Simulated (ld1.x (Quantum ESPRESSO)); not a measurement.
**A TM potential for Ta, from input to tests**

Do these settings give a usable potential? It is generated, then checked for transferability, scattering, ghosts and hardness.

Program: ld1.x (Quantum ESPRESSO) 7.5. Reference atom: LDA (PW92), scalar-relativistic, spherical and spin-unpolarised. All values are calculated.

## Step 1: Settings

Typed settings, in words:

```json
{"element": "tantalum (Ta, Z = 73)", "type": "norm-conserving Troullier–Martins (Kleinman–Bylander form)", "frozen core": "[Xe]", "valence charge": "19", "reference configuration": "4f14 5d3 6s2 6p0", "partial waves": "6p (bound, empty): rc 2.95 bohr; 5d (bound): rc 2.80 bohr; 4f (bound): rc 1.10 bohr; 6s (bound): rc 2.00 bohr", "local potential": "the s channel", "core correction": "not asked for"}
```

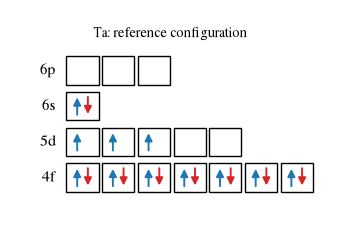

The outer shells as boxes. The arrows follow Hund's rule for the drawing; the calculation itself is spin-unpolarised.

The nodes and maxima of the atom's own shells, from an earlier all-electron run, set the scale for the radii.

All-electron outer shells of the reference configuration (LDA (PW92), scalar-relativistic, ld1.x):

```
shell  level (eV)  outermost node (bohr)  outermost maximum (bohr)
   5s      -73.19                   0.54                      0.98
   5p      -39.56                   0.58                      1.13
   4f      -24.93                      –                      0.44
   6s       -5.61                   1.32                      2.74
   5d       -3.78                   0.65                      1.58
   6p       -1.48                   1.59                      3.89
```

## Step 2: The generation run

File Ta.in:

```
 &input
   title='Ta', zed=73., rel=1, dft='PW', iswitch=3,
   config='[Xe] 4f14 5d3 6s2 6p0',
   nld=4, rlderiv=3.20, eminld=-4.0, emaxld=5.0, deld=0.02
 /
 &inputp
   pseudotype=2, tm=.true., lloc=0,
   nlcc=.false.,
   file_pseudopw='Ta.UPF', file_wfcaegen='ae.wfc', file_wfcncgen='nc.wfc', file_beta='beta', file_chi='chi'
 /
4
6P  2  1   0.00   0.00  2.95  2.95  0.0
5D  3  2   3.00   0.00  2.80  2.80  0.0
4F  4  3  14.00   0.00  1.10  1.10  0.0
6S  1  0   2.00   0.00  2.00  2.00  0.0
 &test
   configts(1)='4f14 5d3 6s2 6p0'
 /
```

Started as:

```sh
$ ld1.x < Ta.in > Ta.out
```

What the program wrote to Ta.out (without the banner and most projector matrices):

```text
     Program LD1 v.7.5
     --------------------------- All-electron run ----------------------------

     Ta
     scalar relativistic calculation

     atomic number is 73.00
     dft =PW   lsd =0 sic =0 latt =0  beta=0.20 tr2=1.0E-14
     Exchange-correlation= PW
                           (   1   4   0   0   0   0   0)
     mesh =1273 r(mesh) = 100.43799 a.u. xmin = -7.00 dx = 0.01250
     1 Ry =  13.60569312 eV, c = 137.03599908

     n l     nl                  e(Ry)          e(Ha)          e(eV)
     1 0     1S 1( 2.00)     -4947.5398     -2473.7699    -67314.7087
     2 0     2S 1( 2.00)      -850.1241      -425.0620    -11566.5271
     2 1     2P 1( 6.00)      -745.2653      -372.6327    -10139.8511
     3 0     3S 1( 2.00)      -194.7097       -97.3548     -2649.1598
     3 1     3P 1( 6.00)      -163.5274       -81.7637     -2224.9032
     4 0     4S 1( 2.00)       -39.6482       -19.8241      -539.4406
     4 1     4P 1( 6.00)       -29.4148       -14.7074      -400.2083
     3 2     3D 1(10.00)      -127.0837       -63.5419     -1729.0623
     5 0     5S 1( 2.00)        -5.3797        -2.6898       -73.1939
     5 1     5P 1( 6.00)        -2.9078        -1.4539       -39.5624
     4 2     4D 1(10.00)       -16.3167        -8.1584      -222.0007
     4 3     4F 1(14.00)        -1.8323        -0.9161       -24.9291
     5 2     5D 1( 3.00)        -0.2780        -0.1390        -3.7826
     6 0     6S 1( 2.00)        -0.4125        -0.2063        -5.6128
     6 1     6P 1( 0.00)        -0.1086        -0.0543        -1.4776

     final scf error:  5.7E-15 reached in  28 iterations

     Etot =  -31190.686556 Ry,  -15595.343278 Ha, -424370.909575 eV

     Ekin =   34267.194789 Ry,   17133.597395 Ha,  466228.936487 eV
     Encl =  -77054.235845 Ry,  -38527.117922 Ha,-1048376.286730 eV
     Eh   =   12208.120285 Ry,    6104.060143 Ha,  166099.938211 eV
     Exc  =    -611.765786 Ry,    -305.882893 Ha,   -8323.497542 eV

     normalization and overlap integrals

     s(1S/1S) =  1.000000  <r> =   0.0187  <r2> =    0.0005  r(max) =   0.0116
     s(2S/2S) =  1.000000  <r> =   0.0790  <r2> =    0.0074  r(max) =   0.0670
     s(2P/2P) =  1.000000  <r> =   0.0706  <r2> =    0.0061  r(max) =   0.0549
     s(3S/3S) =  1.000000  <r> =   0.2050  <r2> =    0.0480  r(max) =   0.1891
     s(3P/3P) =  1.000000  <r> =   0.2050  <r2> =    0.0487  r(max) =   0.1868
     s(4S/4S) =  1.000000  <r> =   0.4590  <r2> =    0.2379  r(max) =   0.4315
     s(4P/4P) =  1.000000  <r> =   0.4880  <r2> =    0.2710  r(max) =   0.4480
     s(3D/3D) =  1.000000  <r> =   0.1857  <r2> =    0.0404  r(max) =   0.1510
     s(5S/5S) =  1.000000  <r> =   1.0994  <r2> =    1.3599  r(max) =   0.9847
     s(5P/5P) =  1.000000  <r> =   1.2942  <r2> =    1.9043  r(max) =   1.1298
     s(4D/4D) =  1.000000  <r> =   0.5233  <r2> =    0.3177  r(max) =   0.4593
     s(4F/4F) =  1.000000  <r> =   0.6394  <r2> =    0.5211  r(max) =   0.4424
     s(5D/5D) =  1.000000  <r> =   2.2470  <r2> =    6.2421  r(max) =   1.5833
     s(6S/6S) =  1.000000  <r> =   3.2789  <r2> =   12.2730  r(max) =   2.7443
     s(6P/6P) =  1.000000  <r> =   4.8466  <r2> =   27.4024  r(max) =   3.8944

     ------------------------ End of All-electron run ------------------------

     --------------------- Generating NC pseudopotential ---------------------

      Generating local pot.: lloc=0, matching radius rcloc =   2.0000

      Wfc   6P  rcut= 2.958  Using Troullier-Martins method

      Wfc   5D  rcut= 2.814  Using Troullier-Martins method

      Wfc   4F  rcut= 1.088  Using Troullier-Martins method

     ------------------- End of pseudopotential generation -------------------

     [... the all-electron block is printed once more ...]


     Computing logarithmic derivative in   3.20852

       Warning: n=4, l=3 expected 0 nodes, found 1
       Setting wfc to zero for this iteration
       (This warning will only be printed once per wavefunction)

     Computing logarithmic derivative in   3.20852
     Computing the partial wave expansion
       no projector for channel:   0
     R is outside the sphere for l=    1 j= 0.00
     R is outside the sphere for l=    2 j= 0.00
     R is outside the sphere for l=    3 j= 0.00

     ---------------------- Testing the pseudopotential ----------------------

     Ta
     scalar relativistic calculation

     atomic number is 73.00   valence charge is 19.00
     dft =PW   lsd =0 sic =0 latt =0  beta=0.20 tr2=1.0E-14
     mesh =1273 r(mesh) = 100.43799 xmin = -7.00 dx = 0.01250

     n l     nl             e AE (Ry)        e PS (Ry)    De AE-PS (Ry)
     4 3     4F   1(14.00)       -1.83226       -1.83226        0.00001
     3 2     5D   1( 3.00)       -0.27802       -0.27802        0.00000
     1 0     6S   1( 2.00)       -0.41253       -0.41253       -0.00000
     2 1     6P   1( 0.00)       -0.10860       -0.10860       -0.00000

     eps = 4.5E-15  iter = 13

     Etot =  -31190.686556 Ry,  -15595.343278 Ha, -424370.909575 eV
     Etotps =  -353.720720 Ry,    -176.860360 Ha,   -4812.615570 eV

     Ekin =     681.156161 Ry,     340.578080 Ha,    9267.601693 eV
     Encl =    -678.736297 Ry,    -339.368148 Ha,   -9234.677768 eV
     Ehrt =     338.373270 Ry,     169.186635 Ha,    4603.802868 eV
     Ecxc =     -37.669625 Ry,     -18.834813 Ha,    -512.521363 eV
     Epseu=    -656.844228 Ry,    -328.422114 Ha,   -8936.821001 eV

     ---------------------- End of pseudopotential test ----------------------
```

Run time: 2.9 s. Hardware: 1 thread of Neoverse-V1, shared host. This counts the later configuration tests of the new file too.

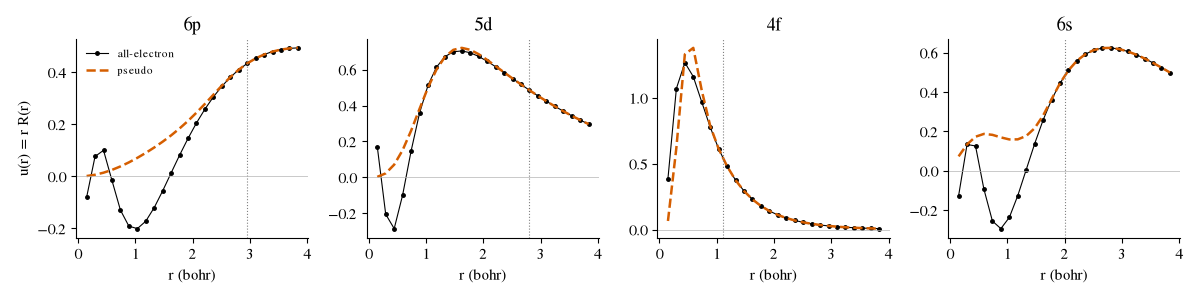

All-electron and pseudo partial waves (6p, 5d, 4f, 6s), with the matching radii dotted. The curves join 26 sampled radii, too few to resolve the innermost nodes.

(Part 1 of 2 ends here.)
